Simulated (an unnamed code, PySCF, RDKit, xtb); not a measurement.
# Isomers of C5H7BO3, a sample narrowed down, part 2 of 3

Which of a sample of isomers of C5H7BO3 is the most stable in the gas at 298.15 K, and what are its properties? The sample is small against all isomers, and the most stable one of this formula need not be in it.

xtb, the unnamed code and PySCF; isolated molecules.

### 7 Harmonic analysis of the finalists

The lowest few in one piece go on as finalists. In this search the thermal terms come from GFN2-xTB at its own nearest minimum. The first, c532d:

start.xyz reads:

```xyz
16
c532d
C      0.101218    -1.695984    -0.140454
C     -0.051517    -2.499381     1.089002
C      0.627942    -1.917537     2.095324
C      1.341400    -0.658800     1.677912
C      1.032112    -0.530412     0.176743
B      0.424760     0.837460    -0.381557
O     -0.444615    -1.882826    -1.217885
O      0.669322     1.992484     0.297371
O     -0.313175     0.837840    -1.516573
H     -0.660314    -3.402835     1.134751
H      0.659452    -2.291344     3.122543
H      2.421289    -0.726969     1.894424
H      0.976718     0.207151     2.257467
H      1.942658    -0.690958    -0.432132
H      0.255182     2.752070    -0.135533
H     -0.470600    -0.082735    -1.815686
```

The run is started by

```bash
$ xtb start.xyz --gfn 2 --ohess tight
```

What it wrote, shortened:

```text
[...]
         ::                     SUMMARY                     ::
         :::::::::::::::::::::::::::::::::::::::::::::::::::::
         :: total energy             -27.775983154866 Eh    ::
         :: gradient norm              0.000294057456 Eh/a0 ::
         :: HOMO-LUMO gap              3.060740507386 eV    ::
         ::.................................................::
         :: SCC energy               -28.083270215441 Eh    ::
         :: -> isotropic ES            0.103727603103 Eh    ::
         :: -> anisotropic ES         -0.001520219435 Eh    ::
         :: -> anisotropic XC          0.005406109379 Eh    ::
         :: -> dispersion             -0.011366600795 Eh    ::
         :: repulsion energy           0.307287060575 Eh    ::
         :: add. restraining           0.000000000000 Eh    ::
         :: total charge               0.000000000000 e     ::
         :::::::::::::::::::::::::::::::::::::::::::::::::::::
[...]
          | TOTAL ENERGY              -27.775983154870 Eh   |
          | TOTAL ENTHALPY            -27.648289888749 Eh   |
          | TOTAL FREE ENERGY         -27.690865999503 Eh   |
          | GRADIENT NORM               0.000294061055 Eh/α |
[...]
```

### 8 Zero-point energy and free-energy terms

As xtb prints them, at 298.15 K, with its own treatment of low modes:

| label | SMILES | spin | lowest mode (cm⁻¹) | zero-point (kcal/mol) | G − E (kcal/mol) |
| --- | --- | --- | --- | --- | --- |
| c532d | O=C1C=CC[C@@H]1B(O)O | singlet | 67 | 74.3 | 53.4 |
| c163a | Cc1occc1B(O)O | singlet | 42 | 74.2 | 52.8 |
| c889a | O=C1CCC=C1B(O)O | singlet | 23i | 74.0 | 53.2 |

c889a keeps an imaginary mode, a small one that points to a nearly free motion; the harmonic terms are rough for it.

### 9 Last filter: a higher level

Single points at CCSD(T)/def2-SVP + MP2/def2-TZVPP - MP2/def2-SVP on the refined geometries decide the order.

c532d, CCSD(T)/def2-SVP:

input.yaml reads:

```yaml
crystal:
  periodic: [false, false, false]
  atoms:
    - {symbol: C, position_ang: [0.101218, -1.695984, -0.140454]}
    - {symbol: C, position_ang: [-0.051517, -2.499381, 1.089002]}
    - {symbol: C, position_ang: [0.627942, -1.917537, 2.095324]}
    - {symbol: C, position_ang: [1.341400, -0.658800, 1.677912]}
    - {symbol: C, position_ang: [1.032112, -0.530412, 0.176743]}
    - {symbol: B, position_ang: [0.424760, 0.837460, -0.381557]}
    - {symbol: O, position_ang: [-0.444615, -1.882826, -1.217885]}
    - {symbol: O, position_ang: [0.669322, 1.992484, 0.297371]}
    - {symbol: O, position_ang: [-0.313175, 0.837840, -1.516573]}
    - {symbol: H, position_ang: [-0.660314, -3.402835, 1.134751]}
    - {symbol: H, position_ang: [0.659452, -2.291344, 3.122543]}
    - {symbol: H, position_ang: [2.421289, -0.726969, 1.894424]}
    - {symbol: H, position_ang: [0.976718, 0.207151, 2.257467]}
    - {symbol: H, position_ang: [1.942658, -0.690958, -0.432132]}
    - {symbol: H, position_ang: [0.255182, 2.752070, -0.135533]}
    - {symbol: H, position_ang: [-0.470600, -0.082735, -1.815686]}
basis:
  gaussian:
    orbitals: def2-SVP
correlation:
  method: ccsd_t
  frozen_orbitals: {H: 0, B: 1, C: 1, O: 1}
```

The run is started by

```bash
$ dft run input.yaml --threads 4 --pin off --max-ram 7830MiB --events-out events.jsonl --progress --plain --runs-dir runs
```

What it wrote, shortened:

```text
Warning: RAYON_NUM_THREADS=4 ignored (pool sized by the plan → 4); use --threads N
Functional definition: HF
  name "HF"
[...]
1620 factors; integrals over basis functions are off by at most 1.4e-3 eV
[...]
mean field -12040.33864393 eV, -442.4742839298 hartree, gradient 7.7e-6 eV, S^2 0.000000; 0 other end points of the search recorded, 0 dependent functions left out
9 core orbitals not correlated: weight in the atoms' cores, before any rotation towards them, 1.000 or more for the frozen orbitals, at most 0.000 for the correlated occupied ones
reference -12040.33864393 eV, -442.4742839298 hartree; 24, 24 occupied and 128, 128 virtual orbitals, 1620 factors
second order -35.00124428 eV of doubles, -0.00000000 eV of singles
cycle   1  -35.27420695 eV  change   -2.7e-1 eV  update   1.5e-1
[...]
cycle  10  -36.40913566 eV  change   -5.8e-5 eV  update   3.7e-5
perturbative correction -1.25108412 eV, -0.0459764932 hartree
Total energy: -12077.99886371 eV, -443.8582714797 hartree
```

Run time: 77 s. Hardware: 4 threads of Arm Neoverse V1, shared host; peak memory 1.9 GiB.

### 10 c532d at MP2/def2-TZVPP

input.yaml reads:

```yaml
basis:
  gaussian:
    orbitals: def2-TZVPP
crystal:
  periodic: [false, false, false]
  atoms:
    - symbol: C
      position_ang: [0.101218, -1.695984, -0.140454]
    - symbol: C
      position_ang: [-0.051517, -2.499381, 1.089002]
    - symbol: C
      position_ang: [0.627942, -1.917537, 2.095324]
    - symbol: C
      position_ang: [1.341400, -0.658800, 1.677912]
    - symbol: C
      position_ang: [1.032112, -0.530412, 0.176743]
    - symbol: B
      position_ang: [0.424760, 0.837460, -0.381557]
    - symbol: O
      position_ang: [-0.444615, -1.882826, -1.217885]
    - symbol: O
      position_ang: [0.669322, 1.992484, 0.297371]
    - symbol: O
      position_ang: [-0.313175, 0.837840, -1.516573]
    - symbol: H
      position_ang: [-0.660314, -3.402835, 1.134751]
    - symbol: H
      position_ang: [0.659452, -2.291344, 3.122543]
    - symbol: H
      position_ang: [2.421289, -0.726969, 1.894424]
    - symbol: H
      position_ang: [0.976718, 0.207151, 2.257467]
    - symbol: H
      position_ang: [1.942658, -0.690958, -0.432132]
    - symbol: H
      position_ang: [0.255182, 2.752070, -0.135533]
    - symbol: H
      position_ang: [-0.470600, -0.082735, -1.815686]
correlation:
  method: mp2
  frozen_orbitals: {H: 0, B: 1, C: 1, O: 1}
```

The run is started by

```bash
$ dft run input.yaml --threads 4 --pin off --max-ram 7830MiB --events-out events.jsonl --progress --plain --runs-dir runs
```

What it wrote, shortened:

```text
Warning: RAYON_NUM_THREADS=4 ignored (pool sized by the plan → 4); use --threads N
[... 2 set-up lines as earlier in the session ...]
[...]
2334 factors; integrals over basis functions are off by at most 9.8e-4 eV
[...]
mean field -12054.30996272 eV, -442.9877204252 hartree, gradient 6.3e-6 eV, S^2 0.000000; 0 other end points of the search recorded, 0 dependent functions left out
9 core orbitals not correlated: weight in the atoms' cores, before any rotation towards them, 1.000 or more for the frozen orbitals, at most 0.000 for the correlated occupied ones
reference -12054.30996272 eV, -442.9877204252 hartree; 24, 24 occupied and 344, 344 virtual orbitals, 2334 factors
second order -43.41529521 eV of doubles, -0.00000000 eV of singles
Total energy: -12097.72525792 eV, -444.5832030960 hartree
```

Wall time 15 s (4 threads of Arm Neoverse V1, shared host); peak memory 1.6 GiB.

### 11 c163a at CCSD(T)/def2-SVP

input.yaml reads:

```yaml
basis:
  gaussian:
    orbitals: def2-SVP
crystal:
  periodic: [false, false, false]
  atoms:
    - {symbol: C, position_ang: [-1.018361, -0.464754, -2.008546]}
    - {symbol: C, position_ang: [-0.835141, -1.015136, -0.639590]}
    - {symbol: C, position_ang: [-1.386194, -2.360446, 1.013307]}
    - {symbol: C, position_ang: [-0.316092, -1.645700, 1.451695]}
    - {symbol: C, position_ang: [0.061366, -0.753160, 0.376294]}
    - {symbol: B, position_ang: [1.228312, 0.264034, 0.398866]}
    - {symbol: O, position_ang: [-1.708597, -1.982956, -0.258622]}
    - {symbol: O, position_ang: [1.983506, 0.333240, 1.541434]}
    - {symbol: O, position_ang: [1.463069, 1.048112, -0.705325]}
    - {symbol: H, position_ang: [-0.927112, -1.259812, -2.767859]}
    - {symbol: H, position_ang: [-0.262076, 0.304154, -2.203857]}
    - {symbol: H, position_ang: [-2.021287, -0.019781, -2.122846]}
    - {symbol: H, position_ang: [-2.007829, -3.136284, 1.451754]}
    - {symbol: H, position_ang: [0.169496, -1.722545, 2.421818]}
    - {symbol: H, position_ang: [2.702671, 0.974949, 1.528070]}
    - {symbol: H, position_ang: [2.203508, 1.660575, -0.627351]}
correlation:
  method: ccsd_t
  frozen_orbitals: {H: 0, B: 1, C: 1, O: 1}
```

The run is started by

```bash
$ dft run input.yaml --threads 4 --pin off --max-ram 7830MiB --events-out events.jsonl --progress --plain --runs-dir runs
```

What it wrote, shortened:

```text
Warning: RAYON_NUM_THREADS=4 ignored (pool sized by the plan → 4); use --threads N
[... 2 set-up lines as earlier in the session ...]
[...]
1625 factors; integrals over basis functions are off by at most 1.5e-3 eV
[...]
mean field -12039.92636610 eV, -442.4591329990 hartree, gradient 7.6e-7 eV, S^2 0.000000; 0 other end points of the search recorded, 0 dependent functions left out; unrestricted orbitals would lower it
9 core orbitals not correlated: weight in the atoms' cores, before any rotation towards them, 1.000 or more for the frozen orbitals, at most 0.000 for the correlated occupied ones
reference -12039.92636610 eV, -442.4591329990 hartree; 24, 24 occupied and 128, 128 virtual orbitals, 1625 factors
second order -35.15411541 eV of doubles, -0.00000000 eV of singles
cycle   1  -35.34568426 eV  change   -1.9e-1 eV  update   1.4e-1
[...]
cycle  10  -36.45564768 eV  change   -1.1e-5 eV  update   2.0e-5
perturbative correction -1.26268067 eV, -0.0464026587 hartree
Total energy: -12077.64469445 eV, -443.8452559993 hartree
```

Wall time 80 s (4 threads of Arm Neoverse V1, shared host); peak memory 1.9 GiB.

For c163a, c889a the log finds that unrestricted Hartree-Fock orbitals lie lower, a sign to watch the closed-shell reference there.

### 12 Free energies and the winner

Energies in kcal/mol from c532d; G adds the thermal terms to the CCSD(T)/def2-SVP + MP2/def2-TZVPP - MP2/def2-SVP energy. The columns left of the relaxed level are at the tight-binding geometries.

| label | SMILES | spin | GFN2-xTB | HF/STO-3G | r2SCAN-D4/def2-SVP | B3LYP-D3(BJ)/def2-SVP | HF/def2-SVP | MP2/def2-SVP | CCSD(T)/def2-SVP + MP2/def2-TZVPP - MP2/def2-SVP | G | share at equilibrium | T1 |
| --- | --- | --- | --- | --- | --- | --- | --- | --- | --- | --- | --- | --- |
| c532d | O=C1C=CC[C@@H]1B(O)O | singlet | 0.0 | 0.0 | 0.0 | 0.0 | 0.0 | 0.0 | 0.0 | 0.0 | 100.0 % | 0.015 |
| c163a | Cc1occc1B(O)O | singlet | -5.3 | -7.2 | 7.1 | 7.1 | 9.5 | 6.0 | 6.3 | 5.7 | < 0.1 % | 0.014 |
| c889a | O=C1CCC=C1B(O)O | singlet | 5.9 | 2.3 | 9.3 | 8.2 | 4.7 | 7.7 | 6.6 | 6.4 | < 0.1 % | 0.015 |

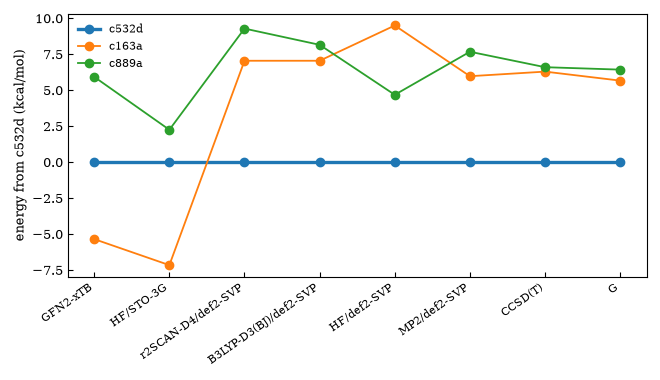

The finalists at each level, measured from c532d.

Lowest found: c532d, `O=C1C=CC[C@@H]1B(O)O`, a singlet. Bond lengths: C1–C2 1.477 Å, C2–C3 1.346 Å, C3–C4 1.506 Å, C1–C5 1.525 Å, C4–C5 1.538 Å, C5–B6 1.597 Å, C1–O7 1.222 Å, B6–O8 1.362 Å, B6–O9 1.354 Å, C2–H10 1.090 Å, C3–H11 1.094 Å, C4–H12 1.103 Å, C4–H13 1.104 Å, C5–H14 1.107 Å, O8–H15 0.967 Å, O9–H16 0.981 Å. Some angles: C1–C2–C3 109.6°, C2–C1–C5 107.8°, C2–C1–O7 127.2°, C5–C1–O7 124.9°, C2–C3–C4 113.1°, C3–C4–C5 104.2°, C1–C5–C4 105.2°, C1–C5–B6 110.5°, C4–C5–B6 119.3°, C5–B6–O8 118.9°.

```xyz
16

C     0.1012   -1.6960   -0.1405
C    -0.0515   -2.4994    1.0890
C     0.6279   -1.9175    2.0953
C     1.3414   -0.6588    1.6779
C     1.0321   -0.5304    0.1767
B     0.4248    0.8375   -0.3816
O    -0.4446   -1.8828   -1.2179
O     0.6693    1.9925    0.2974
O    -0.3132    0.8378   -1.5166
H    -0.6603   -3.4028    1.1348
H     0.6595   -2.2913    3.1225
H     2.4213   -0.7270    1.8944
H     0.9767    0.2072    2.2575
H     1.9427   -0.6910   -0.4321
H     0.2552    2.7521   -0.1355
H    -0.4706   -0.0827   -1.8157
```

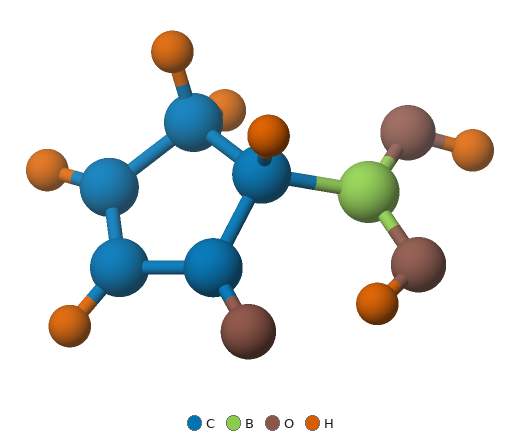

The lowest structure found, seen from a chosen angle (carbon blue, boron green, oxygen brown, hydrogen orange).

### 13 Density, orbitals and dipole (PBE0/def2-SVPD)

input.yaml reads:

```yaml
crystal:
  periodic: [false, false, false]
  atoms:
    - {symbol: C, position_ang: [0.101218, -1.695984, -0.140454]}
    - {symbol: C, position_ang: [-0.051517, -2.499381, 1.089002]}
    - {symbol: C, position_ang: [0.627942, -1.917537, 2.095324]}
    - {symbol: C, position_ang: [1.341400, -0.658800, 1.677912]}
    - {symbol: C, position_ang: [1.032112, -0.530412, 0.176743]}
    - {symbol: B, position_ang: [0.424760, 0.837460, -0.381557]}
    - {symbol: O, position_ang: [-0.444615, -1.882826, -1.217885]}
    - {symbol: O, position_ang: [0.669322, 1.992484, 0.297371]}
    - {symbol: O, position_ang: [-0.313175, 0.837840, -1.516573]}
    - {symbol: H, position_ang: [-0.660314, -3.402835, 1.134751]}
    - {symbol: H, position_ang: [0.659452, -2.291344, 3.122543]}
    - {symbol: H, position_ang: [2.421289, -0.726969, 1.894424]}
    - {symbol: H, position_ang: [0.976718, 0.207151, 2.257467]}
    - {symbol: H, position_ang: [1.942658, -0.690958, -0.432132]}
    - {symbol: H, position_ang: [0.255182, 2.752070, -0.135533]}
    - {symbol: H, position_ang: [-0.470600, -0.082735, -1.815686]}
basis:
  gaussian: {orbitals: def2-SVPD}
hamiltonian: {xc: pbe0}
output: {forces: true, orbitals: {seedname: orbitals}}
```

The run is started by

```bash
$ dft run input.yaml --threads 4 --pin off --max-ram 7830MiB --events-out events.jsonl --progress --plain --runs-dir runs
```

What it wrote, shortened:

```text
Warning: RAYON_NUM_THREADS=4 ignored (pool sized by the plan → 4); use --threads N
Functional definition: PBE0
  name "PBE0"
[...]
2007 factors; their error is unknown
[...]
mean field -12097.81645267 eV, -444.5865544412 hartree, gradient 4.0e-5 eV, S^2 0.000000; 0 other end points of the search recorded, 0 dependent functions left out
[...]
reference -12097.81649764 eV, -444.5865560936 hartree; 33, 33 occupied and 212, 212 virtual orbitals, 2007 factors
[...]
Atom 11 at     2.421289    -0.726969     1.894424 Å, force    -0.069624    -0.006962    -0.022205 eV/Å
Atom 12 at     0.976718     0.207151     2.257467 Å, force     0.012710    -0.050529    -0.031790 eV/Å
Atom 13 at     1.942658    -0.690958    -0.432132 Å, force    -0.046991    -0.012720     0.031759 eV/Å
Atom 14 at     0.255182     2.752070    -0.135533 Å, force     0.139475    -0.168307     0.128522 eV/Å
Atom 15 at    -0.470600    -0.082735    -1.815686 Å, force     0.002250     0.195096     0.036850 eV/Å
Dipole moment:     0.291990    -0.042099     0.600185 e Å
```

It took 9.3 s on 4 threads of Arm Neoverse V1, shared host; peak memory 0.94 GiB.

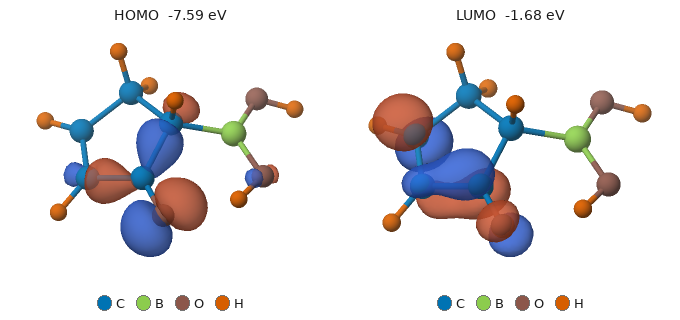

Frontier orbitals of this run, surfaces at ±0.2 Å^-3/2.

### 14 Electronic excitations (TD-PBE0/def2-SVPD)

An in-house driver calls PySCF's response routines at TD-PBE0/def2-SVPD; it has no typed input.

What it wrote:

```text
coarse grid: 14120 points
cycle   1  E = -444.2901834949  dE =  1.432e+00  |g| = 1.046e+00  |ddm| = 6.378e+00
cycle   2  E = -443.8320001452  dE =  4.582e-01  |g| = 1.853e+00  |ddm| = 3.547e+00
cycle   3  E = -444.4857161514  dE = -6.537e-01  |g| = 3.112e-01  |ddm| = 2.755e+00
cycle   4  E = -444.5056916647  dE = -1.998e-02  |g| = 8.155e-02  |ddm| = 5.278e-01
cycle   5  E = -444.5068135940  dE = -1.122e-03  |g| = 2.665e-02  |ddm| = 1.272e-01
cycle   6  E = -444.5069755496  dE = -1.620e-04  |g| = 6.345e-03  |ddm| = 5.192e-02
cycle   7  E = -444.5069842190  dE = -8.669e-06  |g| = 2.518e-03  |ddm| = 1.616e-02
final grid: 138480 points
cycle   8  E = -444.5865536691  dE = -2.976e-05  |g| = 1.390e-02  |ddm| = 1.647e-01
cycle   9  E = -444.5864443269  dE =  1.093e-04  |g| = 2.736e-02  |ddm| = 5.358e-02
cycle  10  E = -444.5865918585  dE = -1.475e-04  |g| = 2.134e-03  |ddm| = 3.565e-02
cycle  11  E = -444.5865927871  dE = -9.286e-07  |g| = 3.677e-04  |ddm| = 3.022e-03
cycle  12  E = -444.5865928102  dE = -2.306e-08  |g| = 1.754e-04  |ddm| = 9.433e-04
cycle  13  E = -444.5865928179  dE = -7.711e-09  |g| = 5.245e-05  |ddm| = 4.314e-04
cycle  14  E = -444.5865928185  dE = -6.404e-10  |g| = 1.691e-05  |ddm| = 1.228e-04
converged SCF energy = -444.5865928185

Static polarisability (au): isotropic 79.332, principal 57.440 86.170 94.387

Singlet excitations
state   eV       nm        f      main configurations
  1   4.0555    305.7   0.00103   H->L 0.97
  2   5.9710    207.6   0.25263   H-1->L 0.93
  3   6.3203    196.2   0.03505   H-2->L 0.92
  4   6.6522    186.4   0.00636   H-3->L 0.78, H->L+1 0.10
  5   6.6621    186.1   0.00016   H->L+1 0.53, H->L+2 0.24, H-3->L 0.18
  6   6.9302    178.9   0.01651   H->L+2 0.39, H->L+1 0.31, H->L+4 0.18
  7   7.3089    169.6   0.01577   H-4->L 0.67, H-1->L+1 0.16
  8   7.3574    168.5   0.00705   H-1->L+1 0.72, H-4->L 0.16

Triplet excitations (Tamm-Dancoff, eV): 3.6155 3.7578 5.6352
```

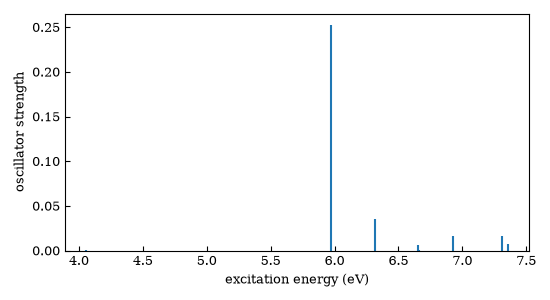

Vertical excitations as sticks.

The roots found:

| excited state | energy (eV) | strength |
| --- | --- | --- |
| 1 | 4.056 | 0.0010 |
| 2 | 5.971 | 0.2526 |
| 3 | 6.320 | 0.0350 |
| 4 | 6.652 | 0.0064 |
| 5 | 6.662 | 0.0002 |
| 6 | 6.930 | 0.0165 |
| 7 | 7.309 | 0.0158 |
| 8 | 7.357 | 0.0070 |

(Continued in part 3 of 3.)
